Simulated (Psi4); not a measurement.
# AlI (iodoaluminum) at B2PLYP/def2-QZVPP (density fitting, core potential, density fitting for correlation, sweep point 6)

Aim: the energy change on altering one bond length of AlI (iodoaluminum) at B2PLYP/def2-QZVPP (density fitting, core potential, density fitting for correlation, sweep point 6), from 2 runs. Input form: a Python script.

The results are computed with Psi4 1.11.

### Step 1. The system as given

AlI: 2 atoms, total charge 0, spin state singlet. SMILES: `[Al][I]`. Geometry: the measured bond length.

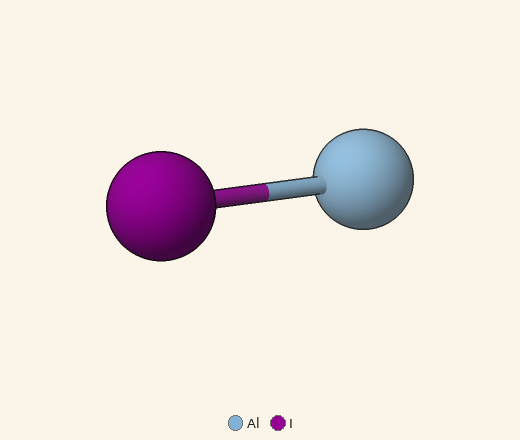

Viewed from a chosen angle; aluminium light blue, iodine purple.

### Step 2. The energy at B2PLYP/def2-QZVPP (density fitting, core potential, density fitting for correlation, sweep point 6)

calc.py reads:

```python
import psi4

psi4.set_memory('1600 MB')
psi4.set_num_threads(1)
psi4.core.set_output_file('run.log', False)

m = psi4.geometry("""
0 1
Al     0.00000000     0.00000000     0.00000000
I      0.00000000     0.00000000     4.79442793
units bohr
symmetry c1
""")

options = {'puream': True, 'scf_type': 'df', 'dft_radial_points': 99, 'dft_spherical_points': 590, 'num_frozen_docc': 9}
psi4.set_options(options)

e_tot, wfn = psi4.energy('b2plyp/def2-QZVPP', return_wfn=True)
print('E =', round(e_tot, 9))
```

On the command line:

```bash
$ python calc.py
```

run.log:

```text
[...]
    !!!  WARNING: ECP capability is in beta. Please check occupations closely.  !!!
[...]
  Running in c1 symmetry.
[...]
  Nuclear repulsion =   67.787023758640586
[...]
  Multiplicity = 1
[...]
  Nalpha       = 19
  Nbeta        = 19
[...]
    Number of basis functions: 152
[...]
   @DF-RKS iter   1:  -538.96130228900290   -2.04008e+00   7.86437e-03 DIIS/ADIIS
[...]
   @DF-RKS iter   9:  -539.74167641774898   -4.93390e-07   9.37293e-07 DIIS
[...]
    Orbital Energies [Eh]
    ---------------------
    Doubly Occupied:
       1A    -57.097974     2A     -7.194371     3A     -5.142411
       4A     -5.140454     5A     -5.140454     6A     -4.485383
       7A     -2.937108     8A     -2.937108     9A     -2.935143
      10A     -2.045154    11A     -2.043910    12A     -2.043910
      13A     -2.041926    14A     -2.041926    15A     -0.763474
      16A     -0.416369    17A     -0.314693    18A     -0.314693
      19A     -0.272462
[...]
  @DF-RKS Final Energy:  -539.74167641774898
   => Energetics <=
    Nuclear Repulsion Energy =             67.7870237586405864
    One-Electron Energy =                -990.5549250470385232
    Two-Electron Energy =                 402.6027806068621544
    DFT Exchange-Correlation Energy =     -19.5765557362132299
    Empirical Dispersion Energy =           0.0000000000000000
    VV10 Nonlocal Energy =                  0.0000000000000000
    Total Energy =                       -539.7416764177490904
[...]
 Multipole Moments:
 ------------------------------------------------------------------------------------
     Multipole            Electronic (a.u.)      Nuclear  (a.u.)        Total (a.u.)
 ------------------------------------------------------------------------------------
 L = 1.  Multiply by 2.5417464519 to convert [e a0] to [Debye]
 Dipole X            :         -0.0000152            0.0000000           -0.0000152
 Dipole Y            :         -0.0000040            0.0000000           -0.0000040
 Dipole Z            :         29.6379200          -30.3836614           -0.7457413
 Magnitude           :                                                    0.7457413
[...]
```

Standard output:

```text
E = -539.968231369
```

Wall time 5.7 s (1 thread of Intel Xeon 6975P-C (Granite Rapids), shared host); peak memory 0.68 GiB.

### Step 3. The distorted shape at the same level

ali.py reads:

```python
import psi4

psi4.set_memory(1600000000)
psi4.set_num_threads(1)
psi4.core.set_output_file('psi4.out', False)

mol = psi4.geometry("""
Al     0.00000000     0.00000000    -2.39730278
I      0.00000000     0.00000000     4.79442793
units bohr
symmetry c1
""")

psi4.set_options({
    'reference': 'rks',
    'puream': True,
    'scf_type': 'df',
    'dft_radial_points': 99,
    'dft_spherical_points': 590,
    'num_frozen_docc': 9,
})

energy_value, wavefunction = psi4.energy("b2plyp/def2-QZVPP", molecule=mol, return_wfn=True)
print(f'total energy {energy_value:.8f} hartree = {energy_value * 27.211386:.5f} eV')
for k, v in sorted(psi4.core.scalar_variables().items()):
    print(f'{k:45s} {v:18.10f}')
```

On the command line:

```bash
$ python ali.py
```

psi4.out:

```text
[...]
    !!!  WARNING: ECP capability is in beta. Please check occupations closely.  !!!
[...]
  Running in c1 symmetry.
[...]
  Nuclear repulsion =   45.190791077326089
[...]
  Multiplicity = 1
[...]
  Nalpha       = 19
  Nbeta        = 19
[...]
    Number of basis functions: 152
[...]
   @DF-RKS iter   1:  -538.96102975034319   -2.37109e+00   7.58016e-03 ADIIS/DIIS
[...]
   @DF-RKS iter  11:  -539.67785447340816   -8.39494e-08   2.53531e-07 DIIS
[...]
    Orbital Energies [Eh]
    ---------------------
    Doubly Occupied:
       1A    -57.190698     2A     -7.126500     3A     -5.075733
       4A     -5.071778     5A     -5.071778     6A     -4.574080
       7A     -3.024788     8A     -3.024788     9A     -3.023399
      10A     -1.977392    11A     -1.976159    12A     -1.976159
      13A     -1.972469    14A     -1.972469    15A     -0.676676
      16A     -0.423113    17A     -0.248848    18A     -0.240804
      19A     -0.240804
[...]
  @DF-RKS Final Energy:  -539.67785447340816
   => Energetics <=
    Nuclear Repulsion Energy =             45.1907910773260895
    One-Electron Energy =                -946.1021123468190126
    Two-Electron Energy =                 380.7675361829199119
    DFT Exchange-Correlation Energy =     -19.5340693868351885
    Empirical Dispersion Energy =           0.0000000000000000
    VV10 Nonlocal Energy =                  0.0000000000000000
    Total Energy =                       -539.6778544734081606
[...]
 Multipole Moments:
 ------------------------------------------------------------------------------------
     Multipole            Electronic (a.u.)      Nuclear  (a.u.)        Total (a.u.)
 ------------------------------------------------------------------------------------
 L = 1.  Multiply by 2.5417464519 to convert [e a0] to [Debye]
 Dipole X            :         -0.0000012            0.0000000           -0.0000012
 Dipole Y            :         -0.0000085            0.0000000           -0.0000085
 Dipole Z            :         41.4837006          -45.5760549           -4.0923543
 Magnitude           :                                                    4.0923543
[...]
```

The script printed:

```text
total energy -539.90179595 hartree = -14691.47617 eV
B2PLYP DOUBLE-HYBRID CORRECTION ENERGY             -0.2239414725
B2PLYP TOTAL ENERGY                              -539.9017959459
CURRENT ENERGY                                   -539.9017959459
CURRENT REFERENCE ENERGY                         -539.6778544734
DD SOLVATION ENERGY                                 0.0000000000
DFT FUNCTIONAL TOTAL ENERGY                      -539.6778544734
DFT TOTAL ENERGY                                 -539.9017959459
DFT VV10 ENERGY                                     0.0000000000
DFT XC ENERGY                                     -19.5340693868
DOUBLE-HYBRID CORRECTION ENERGY                    -0.2239414725
GRID ELECTRONS ALPHA                               18.9999999389
GRID ELECTRONS BETA                                18.9999999389
GRID ELECTRONS TOTAL                               37.9999998777
NUCLEAR REPULSION ENERGY                           45.1907910773
ONE-ELECTRON ENERGY                              -946.1021123468
PCM POLARIZATION ENERGY                             0.0000000000
PE ENERGY                                           0.0000000000
SCF ITERATION ENERGY                             -539.6778544734
SCF ITERATIONS                                     11.0000000000
SCF TOTAL ENERGY                                 -539.6778544734
TWO-ELECTRON ENERGY                               380.7675361829
XC GRID RADIAL POINTS                              99.0000000000
XC GRID SPHERICAL POINTS                          590.0000000000
XC GRID TOTAL POINTS                           110686.0000000000
```

It took 6 s on 1 thread of Intel Xeon 6975P-C (Granite Rapids), shared host; peak memory 0.67 GiB.

### Step 4. Results

Level: B2PLYP/def2-QZVPP (density fitting, core potential, density fitting for correlation, sweep point 6), 9 core orbitals frozen.

```
                                                          quantity          value
                                         first shape: total energy  -539.96823 Eh
                    first shape: HOMO energy (SCF part's orbitals)       -7.41 eV
                    first shape: LUMO energy (SCF part's orbitals)       -0.93 eV
                  first shape: HOMO–LUMO gap (SCF part's orbitals)        6.48 eV
                                     distorted shape: total energy  -539.90180 Eh
                distorted shape: HOMO energy (SCF part's orbitals)       -6.55 eV
                distorted shape: LUMO energy (SCF part's orbitals)       -2.43 eV
              distorted shape: HOMO–LUMO gap (SCF part's orbitals)        4.12 eV
energy change with the Al1–I2 bond stretched from 2.537 to 3.806 Å       1.808 eV
```

**Reading.** With the Al1–I2 bond stretched from 2.537 to 3.806 Å the energy rises by 1.81 eV (174 kJ/mol). The first shape isn't relaxed at this level, so the change isn't measured from a minimum.
